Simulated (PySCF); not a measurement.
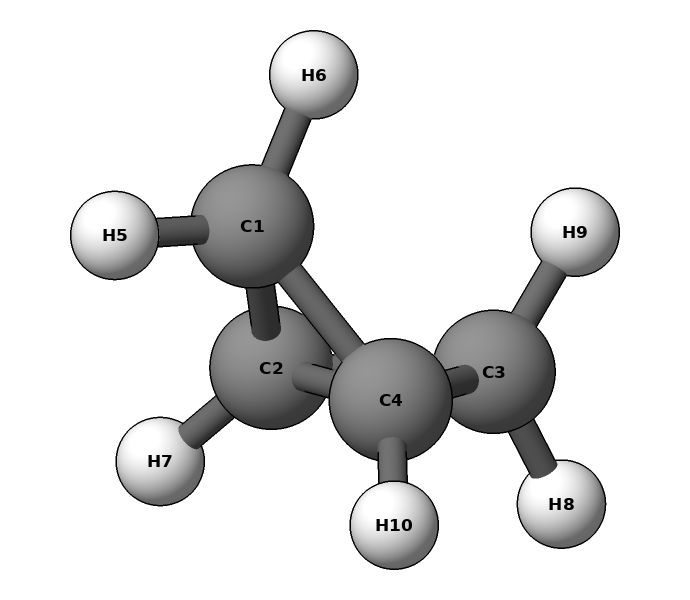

The questions are on Hirshfeld charges. The computed structure is the end point of a PBE0-D3(BJ)/def2-SVP optimisation. No frequency run is at hand to confirm it as a minimum. Level of theory: PBE0/pcSseg-1 in cyclohexane (IEF-PCM) (PySCF 2.14.0).

List the Hirshfeld charges.

```json
{"atom": "C1", "value (e)": "−0.08"}
{"atom": "C2", "value (e)": "−0.06"}
{"atom": "C3", "value (e)": "−0.08"}
{"atom": "C4", "value (e)": "−0.06"}
{"atom": "H5", "value (e)": "0.05"}
{"atom": "H6", "value (e)": "0.04"}
{"atom": "H7", "value (e)": "0.06"}
{"atom": "H8", "value (e)": "0.05"}
{"atom": "H9", "value (e)": "0.04"}
{"atom": "H10", "value (e)": "0.06"}
```

Timing: the PBE0/pcSseg-1 NMR shielding run behind this (10 atoms in its input) took 4.9 s on one thread of AMD EPYC 7B13, with a peak memory of 0.51 GiB. The host was shared with other jobs, which can slow a run.
